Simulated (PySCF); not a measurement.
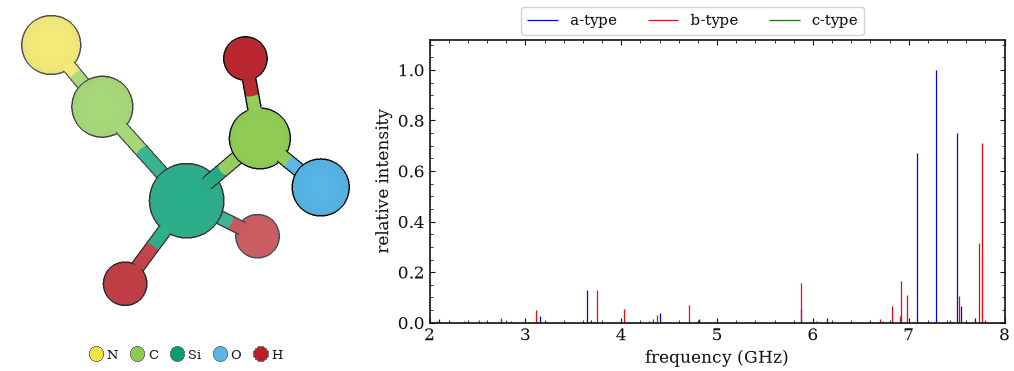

C₂H₃NOSi, SMILES N#C[SiH2]C=O. Simulated rotational absorption lines between 2 and 8 GHz at 10 K: rigid rotor with the equilibrium constants and dipole of one optimised conformer (PBE0-D3(BJ)/def2-SVP, PySCF 2.14.0), commonest isotopes; no centrifugal distortion, hyperfine structure, internal rotation or nuclear-spin weights; lines within 1 MHz of each other are summed. Lines of different type are drawn apart.

**What are the rotational constants, and what kind of rotor is it?**

Rotational constants A, B, C = 13.25, 1.928, 1.718 GHz; Ray's κ = −0.96, a near-prolate asymmetric top.

**Assign the strongest lines, as J(Ka,Kc).**

```
 GHz    upper   lower  type  relative intensity
7.29   2(0,2)  1(0,1)     a                1.00
7.50   2(1,1)  1(1,0)     a                0.75
7.76   5(0,5)  4(1,4)     b                0.71
7.08   2(1,2)  1(1,1)     a                0.67
7.73  10(1,9)  9(2,8)     b                0.32
6.92   8(2,6)  9(1,9)     b                0.16
```

Caveats: coarse grid, loose stop and no frequency check, small forces are noise and the end may be a saddle.

The PBE0-D3(BJ)/def2-SVP geometry optimisation behind this (8 atoms in its input) took 43 s (wall time) on one thread of Arm Neoverse V2, with a peak memory of 0.38 GiB. The host was shared with other jobs.
